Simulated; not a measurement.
# SrOs5: from a guess to a relaxed structure, part 2 of 4

Where does this trial cell of SrOs5 go when cell and atoms are let free?

DFT PBE, scalar-relativistic, plane waves, PAW. The steps go on from the part before.

## 3. A loose first relaxation

input.yaml reads:

```yaml
crystal:
  lattice:
    - [4.30438813, 0.0, 0.0]
    - [-2.15219407, 3.72770947, 0.0]
    - [0.0, 0.0, 6.8546226]
  atoms:
    - { symbol: Sr, position: [0.0, 0.0, 0.5] }
    - { symbol: Os, position: [0.33333333, 0.66666667, 0.76364425] }
    - { symbol: Os, position: [0.33333333, 0.66666667, 0.23635575] }
    - { symbol: Os, position: [0.66666667, 0.33333333, 0.23635575] }
    - { symbol: Os, position: [0.66666667, 0.33333333, 0.76364425] }
    - { symbol: Os, position: [0.0, 0.0, 0.0] }
basis:
  ecutwfc: 420
kpoints:
  mp_grid: { grid: [6, 6, 4] }
hamiltonian:
  xc: pbe
scf:
  occupations: { method: gaussian, width: 0.1 }
  lower_state_search: "off"
output:
  forces: true
  stress: true
  eigenvalues: true
relax:
  adjacent_minimum: "off"
  f_tol: 0.04
  max_steps: 70
  cell: { stress_tol: 0.4 }
```

On the command line:

```console
> dft run input.yaml --threads 1 --pin off --max-ram 2560MiB --backend cpu --events-out ev --progress --plain --runs-dir out
```

The program printed:

```text
Warning: RAYON_NUM_THREADS=1 ignored (pool sized by the plan → 1); use --threads N
Engine: dft, x86_64-unknown-linux-gnu
Pseudopotentials: kind: paw
Pseudopotential: Sr, paw, valence charge 10, recommended cutoff 420 eV (normal), Sr.paw
Pseudopotential: Os, paw, valence charge 16, recommended cutoff 420 eV (normal), Os.paw
Functional definition: PBE
  parameter kappa = 0.804
  parameter beta = 0.06672455060314922
  exchange = pbe_x(kappa = kappa, mu = beta*pi^2/3)
  correlation = pbe_c(beta = beta)
Crystal: 6 atoms, lattice volume = 109.986 Å³
Basis set: ecut = 420 eV, 2177 PW (Γ), exchange–correlation on 60×60×96 points (8 copies of the dense FFT grid, shifted against one another)
Bands: 54, of which v1, the nominal top of the filled ones, is band 45 counted from 1 (44 counted from 0)
Symmetry: 24 space group operations
Space group: P6/mmm (ITA 191), of the structure as read, at distance tolerance 4.8e-5 Å
k-points: 21 of 144
Non-local potential: Sr, projectors of the file, l = 0: 3, l = 1: 2, l = 2: 2
Non-local potential: Os, projectors of the file, l = 0: 3, l = 1: 2, l = 2: 2, l = 3: 1
PAW form: soft (Blöchl's): semilocal exchange-correlation on the pseudo side does not see the compensation charge
PAW one-centre angular grid: Sr, 110 points (default); XC on 64 Gauss nodes
PAW one-centre angular grid: Os, 590 points (default); XC on 64 Gauss nodes
Initial density: superposition of atomic densities (neutral atoms: chi_scale 0, normalization atom), corrected by the library's trained network
Initial wavefunctions: pseudopotential atomic-orbital guess
Functional: x = pbe(κ = 0.804, μ = 0.2195149727645171), c = pbe(β = 0.06672455060314922)
SCF iter   1: F=—  HF=-60460.626395 eV  |F-HF|=—  |Δ(HF+E_count)|=         —  Δρ=1.03e-2  dr2=1.86e-1  ethr=1.77e-3  ⟨swp⟩=7.0  Hψ=4425  notcnv=0
preconditioner: auto → Kerker (q_TF=auto, 2.639 Å⁻¹)  [metal: Δε(μ)=0.010 eV  Ē_g=6.139 eV  σ=0.100 eV  W_gap=0.06  n_scr=34 (ndim 8)  ℏωp=24.5 eV  f_vac=0.000  D(μ)=10.71/eV (n_scr^D=134)]
SCF iter   2: F=—  HF=-60460.617612 eV  |F-HF|=—  |Δ(HF+E_count)|=   8.78e-3  Δρ=4.42e-3  dr2=3.54e-2  ethr=2.07e-4  ⟨swp⟩=1.0  Hψ=1326  notcnv=0  defer=1
SCF iter   3: F=—  HF=-60460.616227 eV  |F-HF|=—  |Δ(HF+E_count)|=   1.39e-3  Δρ=1.12e-3  dr2=2.43e-3  ethr=3.94e-5  ⟨swp⟩=1.4  Hψ=1115  notcnv=0  defer=1
SCF iter   4: F=—  HF=-60460.616150 eV  |F-HF|=—  |Δ(HF+E_count)|=   7.65e-5  Δρ=2.08e-4  dr2=7.11e-5  ethr=2.70e-6  ⟨swp⟩=2.0  Hψ=1532  notcnv=0  defer=1
SCF iter   5: F=—  HF=-60460.616145 eV  |F-HF|=—  |Δ(HF+E_count)|=   5.56e-6  Δρ=6.52e-5  dr2=1.13e-5  ethr=7.90e-8  ⟨swp⟩=2.0  Hψ=1403  notcnv=0  defer=1
SCF iter   6: F=—  HF=-60460.616144 eV  |F-HF|=—  |Δ(HF+E_count)|=   1.02e-6  Δρ=1.54e-5  dr2=7.83e-7  ethr=1.25e-8  ⟨swp⟩=2.0  Hψ=1485  notcnv=0  defer=1
SCF iter   7: F=-60460.616144 eV  HF=-60460.616144 eV  |F-HF|=4.33e-8  |Δ(HF+E_count)|=   7.63e-8  Δρ=4.61e-6  dr2=5.84e-8  ethr=1.11e-10  ⟨swp⟩=9.6  Hψ=4937  notcnv=0
SCF 1 converged in 7 iterations: F = -60460.616144 eV  dr2 = 5.84e-8
relax step   1: F+E_penalty+E_count = -60460.61614377 eV  Δ(F+E_penalty+E_count) = +0.000e0 eV  max|allowed force component| = 2.280e0 eV/Å  Δτ_max = 0.0000 Å  P = -4.299 GPa  Ω = 109.986 Å³  (7 SCF iters, dr2 threshold 1.00e-7 eV, accepted)
Crystal: 6 atoms, lattice volume = 107.208 Å³
Basis set: ecut = 420 eV, 2093 PW (Γ), exchange–correlation on 60×60×96 points (8 copies of the dense FFT grid, shifted against one another)
Initial density: handed on by an earlier stage of this run
Initial wavefunctions: those handed on with the density
iter 1 solved again at ethr=3.17e-4 eV; its pass at ethr=3.10e-3 eV (dr2=2.85e-1 eV) is discarded
SCF iter   1: F=—  HF=-60462.289258 eV  |F-HF|=—  |Δ(HF+E_count)|=         —  Δρ=1.30e-2  dr2=2.89e-1  ethr=3.17e-4  ⟨swp⟩=1.0  Hψ=5389  notcnv=0
preconditioner: auto → Kerker (q_TF=auto, 2.650 Å⁻¹)  [metal: Δε(μ)=0.009 eV  Ē_g=6.503 eV  σ=0.100 eV  W_gap=0.05  n_scr=34 (ndim 8)  ℏωp=24.8 eV  f_vac=0.000  D(μ)=9.31/eV (n_scr^D=110)]
SCF iter   2: F=—  HF=-60462.280461 eV  |F-HF|=—  |Δ(HF+E_count)|=   8.80e-3  Δρ=7.09e-3  dr2=1.02e-1  ethr=3.17e-4  ⟨swp⟩=1.0  Hψ=1134  notcnv=0
SCF iter   3: F=—  HF=-60462.274363 eV  |F-HF|=—  |Δ(HF+E_count)|=   6.10e-3  Δρ=1.13e-3  dr2=5.98e-3  ethr=1.13e-4  ⟨swp⟩=1.4  Hψ=1143  notcnv=0
SCF iter   4: F=—  HF=-60462.273681 eV  |F-HF|=—  |Δ(HF+E_count)|=   6.82e-4  Δρ=4.73e-4  dr2=3.55e-4  ethr=6.65e-6  ⟨swp⟩=2.0  Hψ=1435  notcnv=0
SCF iter   5: F=—  HF=-60462.273639 eV  |F-HF|=—  |Δ(HF+E_count)|=   4.11e-5  Δρ=1.10e-4  dr2=1.67e-5  ethr=3.95e-7  ⟨swp⟩=2.0  Hψ=1619  notcnv=0
SCF iter   6: F=-60462.273639 eV  HF=-60462.273639 eV  |F-HF|=5.84e-9  |Δ(HF+E_count)|=   5.93e-8  Δρ=2.11e-5  dr2=3.53e-7  ethr=6.67e-10  ⟨swp⟩=5.6  Hψ=5296  notcnv=0
the search or the solves at the SCF's close seem to have found levels that the self-consistency loop had missed (the run counts 3). By its estimate they hold under 1e-12 electrons; where the run keeps them, the occupations were computed again with them
SCF 2 converged in 6 iterations: F = -60462.273639 eV  dr2 = 3.53e-7
relax step   2: F+E_penalty+E_count = -60462.27363931 eV  Δ(F+E_penalty+E_count) = -1.657e0 eV  max|allowed force component| = 1.761e0 eV/Å  Δτ_max = 0.1950 Å  P = +4.307 GPa  Ω = 107.208 Å³  energy of the carried Pulay correction = +8.401e-4 eV  (6 SCF iters, dr2 threshold 6.00e-7 eV, accepted)
Crystal: 6 atoms, lattice volume = 112.183 Å³
Basis set: ecut = 420 eV, 2213 PW (Γ), exchange–correlation on 60×60×96 points (8 copies of the dense FFT grid, shifted against one another)
iter 1 solved again at ethr=2.44e-3 eV; its pass at ethr=3.10e-3 eV (dr2=2.19e0 eV) is discarded
SCF iter   1: F=—  HF=-60463.467828 eV  |F-HF|=—  |Δ(HF+E_count)|=         —  Δρ=2.30e-2  dr2=2.19e0  ethr=2.44e-3  ⟨swp⟩=1.0  Hψ=5660  notcnv=0
preconditioner: auto → Kerker (q_TF=auto, 2.630 Å⁻¹)  [metal: Δε(μ)=0.004 eV  Ē_g=6.677 eV  σ=0.100 eV  W_gap=0.02  n_scr=34 (ndim 8)  ℏωp=24.3 eV  f_vac=0.000  D(μ)=10.14/eV (n_scr^D=134)]
SCF iter   2: F=—  HF=-60463.326317 eV  |F-HF|=—  |Δ(HF+E_count)|=   1.42e-1  Δρ=1.23e-2  dr2=8.76e-1  ethr=2.43e-3  ⟨swp⟩=1.0  Hψ=1134  notcnv=0
SCF iter   3: F=—  HF=-60463.225845 eV  |F-HF|=—  |Δ(HF+E_count)|=   1.00e-1  Δρ=2.93e-3  dr2=3.63e-2  ethr=9.74e-4  ⟨swp⟩=2.3  Hψ=1571  notcnv=0
SCF iter   4: F=—  HF=-60463.220013 eV  |F-HF|=—  |Δ(HF+E_count)|=   5.83e-3  Δρ=1.03e-3  dr2=2.44e-3  ethr=4.03e-5  ⟨swp⟩=1.7  Hψ=1353  notcnv=0  defer=1
SCF iter   5: F=—  HF=-60463.219652 eV  |F-HF|=—  |Δ(HF+E_count)|=   3.62e-4  Δρ=3.04e-4  dr2=1.21e-4  ethr=2.71e-6  ⟨swp⟩=2.0  Hψ=1561  notcnv=0  defer=1
SCF iter   6: F=—  HF=-60463.219636 eV  |F-HF|=—  |Δ(HF+E_count)|=   1.51e-5  Δρ=8.63e-5  dr2=6.80e-6  ethr=1.34e-7  ⟨swp⟩=2.0  Hψ=1627  notcnv=0  defer=1
SCF iter   7: F=-60463.219637 eV  HF=-60463.219637 eV  |F-HF|=6.99e-8  |Δ(HF+E_count)|=   4.55e-7  Δρ=1.87e-5  dr2=3.48e-7  ethr=6.67e-10  ⟨swp⟩=10.2  Hψ=5149  notcnv=0
SCF 3 converged in 7 iterations: F = -60463.219637 eV  dr2 = 3.48e-7
relax step   3: F+E_penalty+E_count = -60463.21963686 eV  Δ(F+E_penalty+E_count) = -9.460e-1 eV  max|allowed force component| = 2.544e-1 eV/Å  Δτ_max = 0.1916 Å  P = +6.209 GPa  Ω = 112.183 Å³  energy of the carried Pulay correction = -6.496e-4 eV  (7 SCF iters, dr2 threshold 6.00e-7 eV, accepted)
[... 12 lines left out ...]
relax step   4: F+E_penalty+E_count = -60463.35390861 eV  Δ(F+E_penalty+E_count) = -1.343e-1 eV  max|allowed force component| = 6.073e-1 eV/Å  Δτ_max = 0.0928 Å  P = +0.072 GPa  Ω = 120.771 Å³  energy of the carried Pulay correction = -3.070e-3 eV  (7 SCF iters, dr2 threshold 6.00e-7 eV, accepted)
[... 12 lines left out ...]
relax step   5: F+E_penalty+E_count = -60463.39222422 eV  Δ(F+E_penalty+E_count) = -3.832e-2 eV  max|allowed force component| = 3.155e-1 eV/Å  Δτ_max = 0.0282 Å  P = -2.393 GPa  Ω = 121.318 Å³  energy of the carried Pulay correction = -3.218e-3 eV  (7 SCF iters, dr2 threshold 6.00e-7 eV, accepted)
[... 11 lines left out ...]
relax step   6: F+E_penalty+E_count = -60463.39965349 eV  Δ(F+E_penalty+E_count) = -7.429e-3 eV  max|allowed force component| = 1.480e-1 eV/Å  Δτ_max = 0.0155 Å  P = +1.595 GPa  Ω = 119.898 Å³  energy of the carried Pulay correction = -2.832e-3 eV  (6 SCF iters, dr2 threshold 6.00e-7 eV, accepted)
[... 12 lines left out ...]
relax step   7: F+E_penalty+E_count = -60463.40964681 eV  Δ(F+E_penalty+E_count) = -9.993e-3 eV  max|allowed force component| = 5.298e-3 eV/Å  Δτ_max = 0.0082 Å  P = +0.055 GPa  Ω = 120.002 Å³  energy of the carried Pulay correction = -2.860e-3 eV  (6 SCF iters, dr2 threshold 6.00e-7 eV, accepted)
Basis set: ecut = 420 eV, 2335 PW (Γ), exchange–correlation on 60×60×100 points (8 copies of the dense FFT grid, shifted against one another)
Initial wavefunctions: pseudopotential atomic-orbital guess (no wavefunctions were taken with the density)
iter 1 solved again at ethr=4.86e-6 eV; its pass at ethr=3.10e-3 eV (dr2=4.37e-3 eV) is discarded
SCF iter   1: F=—  HF=-60463.409710 eV  |F-HF|=—  |Δ(HF+E_count)|=         —  Δρ=6.51e-4  dr2=2.00e-5  ethr=4.86e-6  ⟨swp⟩=3.1  Hψ=7192  notcnv=0
eigensolver tolerance schedule: the retry pair's looser diagonalisation over-reported the residual by 218.01 of it (diagonalisation noise at 0.52 of the residual, at the tolerance the schedule requests for it); recorded, not acted on — ethr = c·dr2/N_el stays at c = 1.0e-1
preconditioner: auto → Kerker (q_TF=auto, 2.601 Å⁻¹)  [metal: Δε(μ)=0.017 eV  Ē_g=6.630 eV  σ=0.100 eV  W_gap=0.09  n_scr=36 (ndim 8)  ℏωp=23.5 eV  f_vac=0.000  D(μ)=10.99/eV (n_scr^D=134)]
SCF iter   2: F=—  HF=-60463.411934 eV  |F-HF|=—  |Δ(HF+E_count)|=   2.22e-3  Δρ=3.31e-4  dr2=3.90e-6  ethr=2.22e-8  ⟨swp⟩=2.4  Hψ=2119  notcnv=0
SCF iter   3: F=—  HF=-60463.412662 eV  |F-HF|=—  |Δ(HF+E_count)|=   7.29e-4  Δρ=3.10e-5  dr2=9.87e-8  ethr=4.33e-9  ⟨swp⟩=2.2  Hψ=1522  notcnv=0
SCF iter   4: F=—  HF=-60463.412668 eV  |F-HF|=—  |Δ(HF+E_count)|=   5.91e-6  Δρ=1.82e-6  dr2=2.37e-8  ethr=1.10e-10  ⟨swp⟩=1.8  Hψ=1465  notcnv=0
SCF iter   5: F=—  HF=-60463.412668 eV  |F-HF|=—  |Δ(HF+E_count)|=   2.90e-9  Δρ=8.57e-7  dr2=6.27e-9  ethr=2.64e-11  ⟨swp⟩=1.6  Hψ=1165  notcnv=0
SCF iter   6: F=-60463.412668 eV  HF=-60463.412668 eV  |F-HF|=6.77e-10  |Δ(HF+E_count)|=  8.66e-10  Δρ=4.02e-7  dr2=8.65e-10  ethr=4.27e-12  ⟨swp⟩=5.0  Hψ=3755  notcnv=0
SCF 8 converged in 6 iterations: F = -60463.412668 eV  dr2 = 8.65e-10
relax step   8: F+E_penalty+E_count = -60463.41266811 eV  Δ(F+E_penalty+E_count) = -3.021e-3 eV  max|allowed force component| = 5.733e-3 eV/Å  Δτ_max = 0.0000 Å  P = +0.067 GPa  Ω = 120.002 Å³  stress off target by 1.01e-1 GPa  SCF on the basis re-selected at this cell (its energy is not comparable with the rows above)  (6 SCF iters)
basis re-selected at this cell: Δ(F+E_penalty+E_count) = -3.021e-3 eV, ΔP = +0.011 GPa vs the last step (what re-selecting the basis moved, of the pressure what is left beyond the Pulay correction that the steps carried, after the strain that the cell walked since its last selection, with what the two solves' SCF thresholds leave and, on support functions, any second-order correction that the steps lacked; it is no measure of the basis error at this ecutwfc). The dense FFT grid was sized anew with the basis: this SCF ran on 30×30×50 points, the steps before it on 30×30×48, so part of this shift can come from that change (see relax.cell in the input reference). This SCF's stress stands 1.01e-1 GPa from its target on what of the cell is left free (relax.cell.stress_tol is 4.00e-1 GPa) and its largest allowed force component is 5.73e-3 eV/Å (relax.f_tol is 4.00e-2 eV/Å): within both
SCF converged after 6 iterations
Free energy (F): -60463.412668 eV
Harris-Foulkes:  -60463.412668 eV  (|F-HF|=6.77e-10)
Internal energy: -60463.357693 eV  (E = F + TS)
E sigma→0 (E₀):  -60463.385181 eV
Entropy (-TS):   -0.054975 eV (-9.162 meV/atom)
Fermi energy:    16.920123 eV
--- Per-component energies (eV) ---
  E_band       = -1026.397711
  E_kinetic    = 3051.621329
  E_local      = -10308.601614  (includes V_loc(G=0)·N_el)
  E_nonlocal   = 195.277142
  E_hartree    = 4349.787299
  E_xc         = -1502.080383
  E_vxc        = -1575.721994  (∫ρ·V_xc dr)
  E_paw        = -47753.946464  (= ΣΔE_a)
  E_vpaw       = -1088.549601  (= ΣTr[D̂ρ^β])
  E_aug_tail   = -0.000340  (compensation charges beyond the density's cutoff)
  E_ewald      = -8495.414663
  E_smearing   = -0.054975  (= −TS)
  E_closure    = -0.000000  (closes the sum)
  Σ components = -60463.412668   (vs F -60463.412668, Δ=0.00e0)
--- Forces (eV/Å), atoms counted from 1 ---
  atom   1  Sr     0.00000000     0.00000000     0.00000000
  atom   2  Os     0.00000000     0.00000000     0.00573261
  atom   3  Os     0.00000000     0.00000000    -0.00573261
  atom   4  Os    -0.00000000    -0.00000000    -0.00573261
  atom   5  Os     0.00000000    -0.00000000     0.00573261
  atom   6  Os     0.00000000     0.00000000     0.00000000
  max |Σ_I F_I| component: 6.48e-17 eV/Å
--- Stress (GPa, compression-positive) ---
        0.101378       0.000000       0.000000
        0.000000       0.101378       0.000000
        0.000000       0.000000      -0.002826
  P = ⅓ Tr σ = 0.0666 GPa (0.666 kbar)
--- Band table (eV; the first three rows and the last of 21) ---
  k-point 0: bands = ["-69.5285", "-69.4705", "-69.4026", "-69.3484", "-69.0702", "-29.3499", "-29.2887", "-29.2887", "-29.2018", "-29.2018", "-29.1512", "-28.7723", "-28.7723", "-28.6655", "-28.4858", "-28.4809", "-28.4809", "-28.3941", "-28.3526", "-28.3526", "-17.6905", "0.2664", "0.2747", "0.2747", "7.6921", "10.7730", "10.7730", "10.8702", "11.5833", "12.4606", "12.4606", "13.3942", "13.3942", "13.5753", "13.9050", "14.1917", "14.1917", "14.5057", "14.5057", "15.4244", "15.4244", "15.4299", "15.4299", "16.3271", "16.4435", "16.4435", "16.7287", "16.8564", "16.8564", "18.8634", "19.4258", "19.4258", "20.9863", "20.9863"]
  k-point 1: bands = ["-69.5285", "-69.4705", "-69.4026", "-69.3484", "-69.0702", "-29.3498", "-29.2887", "-29.2887", "-29.2018", "-29.2018", "-29.1511", "-28.7723", "-28.7723", "-28.6657", "-28.4859", "-28.4809", "-28.4809", "-28.3942", "-28.3526", "-28.3526", "-17.6905", "0.2618", "0.2747", "0.2747", "7.7765", "10.6909", "10.7818", "10.7818", "11.6415", "12.4841", "12.4841", "13.3767", "13.3767", "13.6206", "13.9796", "14.2083", "14.2083", "14.4518", "14.4518", "15.3315", "15.3315", "15.3762", "15.3762", "15.5576", "16.5280", "16.5280", "16.9826", "16.9826", "17.8070", "18.6201", "19.4266", "19.4266", "21.0619", "21.0619"]
  k-point 2: bands = ["-69.5285", "-69.4705", "-69.4026", "-69.3484", "-69.0702", "-29.3497", "-29.2887", "-29.2887", "-29.2018", "-29.2018", "-29.1511", "-28.7723", "-28.7723", "-28.6658", "-28.4860", "-28.4809", "-28.4809", "-28.3942", "-28.3526", "-28.3526", "-17.6904", "0.2573", "0.2747", "0.2747", "7.8690", "10.5113", "10.7907", "10.7907", "11.7040", "12.5090", "12.5090", "13.3576", "13.3576", "13.6680", "14.0239", "14.2367", "14.2367", "14.3849", "14.3849", "15.2403", "15.2503", "15.2503", "15.3337", "15.3337", "16.6024", "16.6024", "17.0987", "17.0987", "18.3968", "18.5937", "19.4274", "19.4274", "20.4045", "21.1425"]
  k-point 20: bands = ["-69.4647", "-69.4647", "-69.4097", "-69.4097", "-69.0723", "-29.3769", "-29.3207", "-29.2810", "-29.2810", "-28.9923", "-28.9923", "-28.8457", "-28.8457", "-28.5670", "-28.5670", "-28.4758", "-28.4758", "-28.4549", "-28.3885", "-28.3765", "-17.6818", "0.1716", "0.1716", "0.2939", "9.8780", "10.7028", "10.7028", "11.1874", "11.9533", "12.5084", "12.5084", "12.5603", "12.5603", "13.1872", "13.1872", "14.0564", "14.1562", "14.1562", "15.2086", "15.2701", "15.2701", "15.4273", "15.4273", "16.2635", "16.9158", "17.1460", "17.1460", "17.2661", "17.2661", "18.3474", "18.4301", "19.2673", "19.5886", "20.5310"]
--- Relaxed structure (7 steps of the walk, 7 accepted, 1 SCFs on fresh bases) ---
  F+E_penalty+E_count = -60463.41266811 eV   max|allowed force component| = 5.733e-3 eV/Å   (the final SCF, on the basis selected at the relaxed cell)
  cell:  # Å, volume = 120.0019 Å³
    - [4.3664972986239095, 2.928404935676398e-9, 0.0]
    - [-2.1832486518480283, 3.7814975847002295, 0.0]
    - [0.0, 0.0, 7.26759864625225]
  atoms:
    - { symbol: Sr, position: [-7.735247867262581e-35, 1.183995028699435e-35, 0.5] }
    - { symbol: Os, position: [0.33333333333333337, 0.6666666666666665, 0.8305320233712183] }
    - { symbol: Os, position: [0.33333333333333337, 0.6666666666666665, 0.16946797662878177] }
    - { symbol: Os, position: [0.6666666666666665, 0.3333333333333332, 0.16946797662878177] }
    - { symbol: Os, position: [0.6666666666666665, 0.3333333333333332, 0.8305320233712183] }
    - { symbol: Os, position: [-2.1158270269354664e-34, 1.1839950390942694e-35, 1.0122940836899216e-18] }
```

Wall time 2.1 min (1 thread of Intel Xeon at 2.50GHz (Skylake/Cascade Lake), shared host); peak memory 0.46 GiB.

Relaxation path:

| step | E - E(step 1) (eV/cell) | largest force component (eV/Å) | pressure (GPa) | volume (Å³) |
| --- | --- | --- | --- | --- |
| 1 | 0.0000 | 2.2800 | -4.30 | 109.99 |
| 2 | -1.6575 | 1.7613 | 4.31 | 107.21 |
| 3 | -2.6035 | 0.2544 | 6.21 | 112.18 |
| 4 | -2.7378 | 0.6073 | 0.07 | 120.77 |
| 5 | -2.7761 | 0.3155 | -2.39 | 121.32 |
| 6 | -2.7835 | 0.1480 | 1.60 | 119.90 |
| 7 | -2.7935 | 0.0053 | 0.06 | 120.00 |
| 8 | -2.7965 | 0.0057 | 0.07 | 120.00 |

Step 1 is the start. Step 8 repeats the geometry before it on a plane-wave basis chosen anew for that cell, so its energy need not be comparable with the rows above.

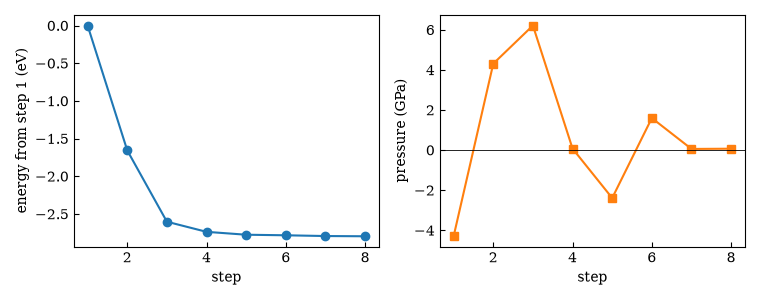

Energy and pressure along the relaxation.

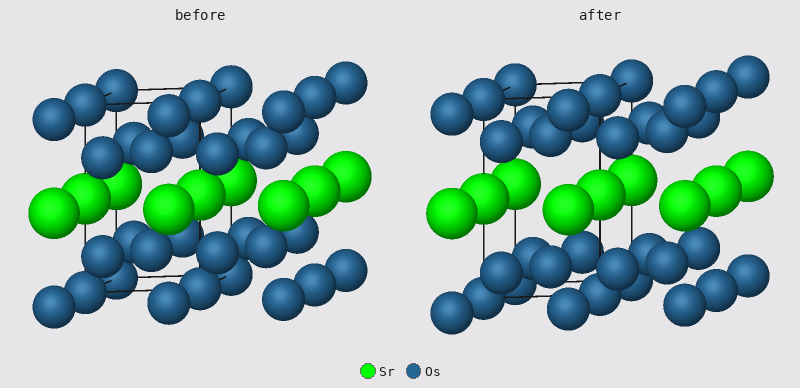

Before and after, at one scale.

|  | before | after | change |
| --- | --- | --- | --- |
| a (Å) | 4.304 | 4.366 | +1.4 % |
| b (Å) | 4.304 | 4.366 | +1.4 % |
| c (Å) | 6.855 | 7.268 | +6.0 % |
| volume (Å³/atom) | 18.33 | 20.00 | +9.1 % |
| shortest distance (Å) | 2.485 | 2.463 | -0.9 % |
| space group (0.01 Å) | P6/mmm | P6/mmm | same |

The run keeps the 24 symmetry operations of the start, so it could not have lowered the symmetry.

(Continued in part 3 of 4.)
